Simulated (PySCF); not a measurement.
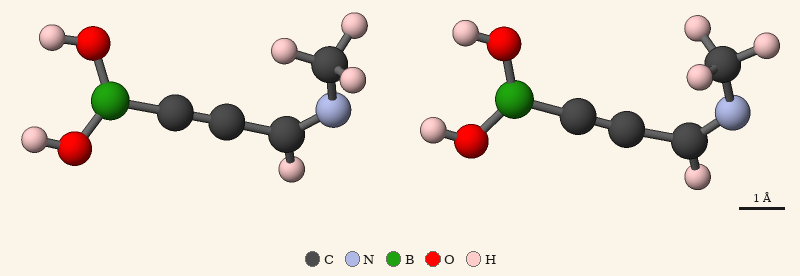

Two geometries of C$_{4}$H$_{6}$BNO$_{2}$, drawn at one scale. One is the start of a relaxation, the other its converged end. A ball-and-stick model, seen from a free direction.

All numbers below come from PySCF 2.14.0, density-fitted response routines, PBE0-D3(BJ)/def2-SVP geometry optimisation, gas phase. 

Which geometry has the lower energy?

Answer. The left one is the relaxed one. The start comes from GFN2-xTB. Its atoms were then displaced at random by about 0.01 Å. The largest move after the best rigid fit is that of an H atom, 1.29 Å. Largest moves by element: H 1.29 Å, O 0.43 Å, C 0.19 Å, N 0.13 Å, B 0.11 Å. Near-neighbour distances that change, for instance: C–C 1.175 → 1.220 Å, H–O 0.930 → 0.962 Å, C–C 1.468 → 1.436 Å, C–H 1.079 → 1.101 Å. Bond angles that change, for instance: N–C–H 113.8° → 108.6°, C–C–C 173.8° → 178.1°, B–O–H 119.3° → 115.3°. Among other motions, groups turn about C–N by about 65°. Over 14 geometry steps the energy falls by 7.23 kcal/mol.

Timing: the PBE0-D3(BJ)/def2-SVP geometry optimisation behind this (14 atoms in its input) took 96 s of wall time on one thread of Arm Neoverse V2, with a peak memory of 0.53 GiB. The host was shared with other jobs, which can slow a run.
